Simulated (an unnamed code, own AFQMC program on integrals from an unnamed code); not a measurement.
# SiH3O (doublet): AFQMC on the coupled-cluster ladder at scale of all distances = 1.752, cc-pVDZ, part 2 of 2

unnamed code, Gaussian basis, and an in-house AFQMC program on its integrals; all values are calculated; cc-pVDZ, frozen cores. Earlier steps stand in the parts before.

### Step 12. Phaseless AFQMC, CISD trial on ROHF

It reads the integrals that the CCSD(T) run on this determinant wrote.

Command:

```sh
$ afqmc ham --method phaseless --trial cisd --walkers 60 --populations 1 --least-time 40 --time-step 0.005 --steps-per-block 50 --equilibration-blocks 40 --max-blocks 300 --target-error 0.00086 --factor-cut 1e-05 --start spin_pure --seed 2750 --release-times 0.24,0.51,0.99,1.62,2.4 --release-step 0.03 --release-every 4 --taylor-order 6
```

Standard output:

```text
orbitals 41  electrons 7 6  factors 257 of 449
reference energy -365.04091323 Eh
CCSD correlation -0.37118542 Eh in 38 cycles, weight of the determinant in the CISD state 0.6472
energy of the start -365.412098 Eh
 block  time / (1/Eh)  mean weight  energy / Eh
     1     0.250  1.0027  -365.400541
     2     0.500  1.0030  -365.400339
     3     0.750  0.9954  -365.406627
     4     1.000  1.0014  -365.413585
     5     1.250  0.9970  -365.404250
     6     1.500  1.0013  -365.418920
     7     1.750  1.0028  -365.439107
     8     2.000  0.9991  -365.419929
     9     2.250  1.0001  -365.426618
    10     2.500  1.0002  -365.413762
    17     4.250  1.0009  -365.412310
    25     6.250  1.0062  -365.430068
    33     8.250  1.0006  -365.410981
    41    10.250  0.9984  -365.418966
    49    12.250  0.9997  -365.435127
    57    14.250  1.0027  -365.427689
    65    16.250  1.0013  -365.413064
    73    18.250  0.9980  -365.427610
    81    20.250  1.0018  -365.429327
    89    22.250  1.0040  -365.406276
    97    24.250  1.0021  -365.411786
   105    26.250  0.9973  -365.414755
   113    28.250  1.0042  -365.415681
   121    30.250  0.9949  -365.400978
   129    32.250  1.0030  -365.434861
   137    34.250  1.0019  -365.456142
   145    36.250  0.9994  -365.395773
   153    38.250  0.9995  -365.401447
   161    40.250  0.9971  -365.479263
   169    42.250  1.0014  -365.435320
   177    44.250  0.9978  -365.423941
   185    46.250  1.0043  -365.409456
   193    48.250  1.0019  -365.419426
   201    50.250  0.9973  -365.430291
   209    52.250  0.9970  -365.416984
   217    54.250  1.0022  -365.420539
   225    56.250  1.0031  -365.458482
   233    58.250  1.0011  -365.406904
   241    60.250  0.9986  -365.433148
   249    62.250  1.0027  -365.436129
   257    64.250  1.0012  -365.422237
   265    66.250  0.9991  -365.416226
   273    68.250  0.9995  -365.408797
   281    70.250  1.0022  -365.412731
   289    72.250  1.0011  -365.406076
   297    74.250  1.0016  -365.394627
   305    76.250  0.9999  -365.432549
   313    78.250  1.0002  -365.434497
   321    80.250  1.0033  -365.417874
   329    82.250  1.0031  -365.475371
   337    84.250  0.9977  -365.409642
blocks merged  error / Eh  count
     1  0.000890  300
     2  0.001068  150
     4  0.001185  75
     8  0.001444  37
    16  0.001192  18
    32  0.001621  9
released: time / (1/Eh)  energy / Eh  error  mean overlap
  0.24  -365.421492  0.001459  1.0032
  0.51  -365.421629  0.001764  1.0184
  0.99  -365.426272  0.002114  1.0101
  1.62  -365.427937  0.004340  0.9833
  2.40  -365.433860  0.005330  0.9766
energy -365.421830 +/- 0.001444 Eh
```

Hardware: 1 thread of Arm Neoverse V2, shared host.

Energy -9943.6345 ± 0.0393 eV. Caveats: constraint bias not in the error; error above the target.

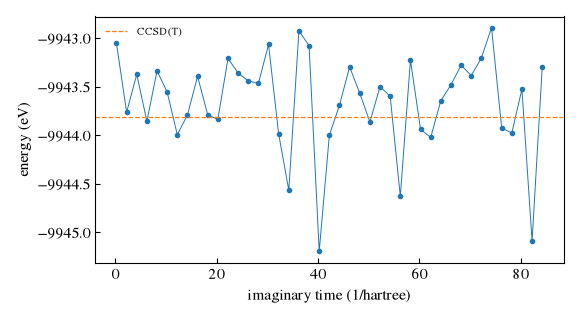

Block energies along the walk.

### Step 13. Phaseless AFQMC, single-determinant trial on ROHF

It reads the integrals that the CCSD(T) run on this determinant wrote.

Command:

```sh
$ afqmc ham --method phaseless --trial hf --walkers 120 --populations 1 --least-time 40 --time-step 0.005 --steps-per-block 20 --equilibration-blocks 160 --max-blocks 600 --target-error 0.00258 --factor-cut 1e-05 --start spin_pure --seed 3823 --taylor-order 6
```

Standard output:

```text
orbitals 41  electrons 7 6  factors 257 of 449
reference energy -365.04091323 Eh
CCSD correlation -0.37118542 Eh in 38 cycles, weight of the determinant in the CISD state 0.6472
energy of the start -365.040915 Eh
 block  time / (1/Eh)  mean weight  energy / Eh
     1     0.100  0.9993  -365.121435
     2     0.200  1.0013  -365.165130
     3     0.300  1.0028  -365.211271
     4     0.400  1.0037  -365.244116
     5     0.500  1.0000  -365.268274
     6     0.600  1.0029  -365.272307
     7     0.700  1.0005  -365.282111
     8     0.800  0.9989  -365.267357
     9     0.900  1.0001  -365.289488
    10     1.000  0.9989  -365.296349
    20     2.000  0.9995  -365.366533
    39     3.900  0.9993  -365.360702
    58     5.800  0.9980  -365.374007
    77     7.700  1.0007  -365.429104
    96     9.600  1.0020  -365.413067
   115    11.500  1.0007  -365.404069
   134    13.400  0.9982  -365.369061
   153    15.300  0.9975  -365.375850
   172    17.200  1.0042  -365.430566
   191    19.100  1.0012  -365.370654
   210    21.000  0.9985  -365.444680
   229    22.900  0.9996  -365.388549
   248    24.800  0.9991  -365.389358
   267    26.700  1.0001  -365.417349
   286    28.600  0.9965  -365.409104
   305    30.500  1.0023  -365.377822
   324    32.400  0.9977  -365.403424
   343    34.300  1.0011  -365.433777
   362    36.200  0.9998  -365.367155
   381    38.100  1.0009  -365.443669
   400    40.000  1.0026  -365.364082
   419    41.900  1.0002  -365.339079
   438    43.800  1.0021  -365.593732
   457    45.700  1.0007  -365.313016
   476    47.600  0.9981  -365.392370
   495    49.500  0.9996  -365.400255
   514    51.400  1.0027  -365.425540
   533    53.300  1.0024  -365.436760
   552    55.200  1.0006  -365.379381
   571    57.100  1.0033  -365.365511
   590    59.000  0.9904  -365.391750
   609    60.900  1.0021  -365.376630
   628    62.800  0.9968  -365.453542
   647    64.700  1.0044  -365.509954
   666    66.600  0.9999  -365.416265
   685    68.500  0.9965  -365.354287
   704    70.400  1.0012  -365.422641
   723    72.300  1.0034  -365.367549
   742    74.200  1.0017  -365.468327
blocks merged  error / Eh  count
     1  0.001939  600
     2  0.002580  300
     4  0.003294  150
     8  0.004245  75
    16  0.004781  37
    32  0.004552  18
    64  0.005080  9
energy -365.400462 +/- 0.004781 Eh
```

Energy -9943.0531 ± 0.1301 eV. Caveats: constraint bias not in the error; error above the target.

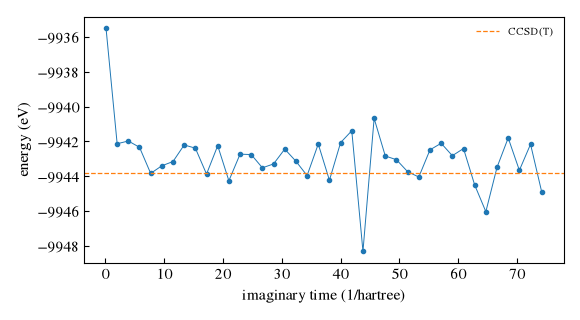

Block energies along the walk.

### Step 14. All levels side by side

On the UHF determinant, counted from CCSD(T) (a yardstick, not exact):

```
                                              level  energy (eV)  from CCSD(T) (meV)  statistical error (meV)
                                                 HF   -9936.6343             +6962.3                                  
                                                MP2   -9941.2995             +2297.1                                  
                                               CCSD   -9943.2929              +303.7                                  
                                            CCSD(T)   -9943.5966                 0.0                                  
Phaseless AFQMC, CISD trial, step 0.005, 60 walkers   -9943.7467              -150.1                     44.4
```

On the ROHF determinant, counted from CCSD(T) (a yardstick, not exact):

```
                                                             level  energy (eV)  from CCSD(T) (meV)  statistical error (meV)
                                                                HF   -9933.2693            +10542.2                                  
                                                               MP2   -9941.1443             +2667.2                                  
                                                              CCSD   -9943.3698              +441.7                                  
                                                           CCSD(T)   -9943.8115                 0.0                                  
               Phaseless AFQMC, CISD trial, step 0.005, 60 walkers   -9943.6345              +177.0                     39.3
Phaseless AFQMC, single-determinant trial, step 0.005, 120 walkers   -9943.0531              +758.4                    130.1
```

The functionals' totals stand on their own zeros and serve differences with other points: PBE -9955.450 eV; r2SCAN -9959.472 eV; PBE0 -9955.316 eV; B3LYP -9961.949 eV; wB97M-V -9959.073 eV; B2PLYP -9955.394 eV.

### Step 15. Summary of results

What follows sums up all 2 parts.

```
                                                      quantity               value
               Phaseless AFQMC, CISD trial on UHF from CCSD(T)   -150.1 ± 44.4 meV
              Phaseless AFQMC, CISD trial on ROHF from CCSD(T)   +177.0 ± 39.3 meV
Phaseless AFQMC, single-determinant trial on ROHF from CCSD(T)  +758.4 ± 130.1 meV
```

On UHF the phaseless walk with the CISD trial lies -150.1 meV from CCSD(T), 3 times its error bar. On ROHF the phaseless walk with the CISD trial lies +177.0 meV from CCSD(T), 5 times its error bar. A single-determinant trial moves the result by +581.4 meV. Error bars are statistical and leave out the constraint, the time step and what remains of the start.
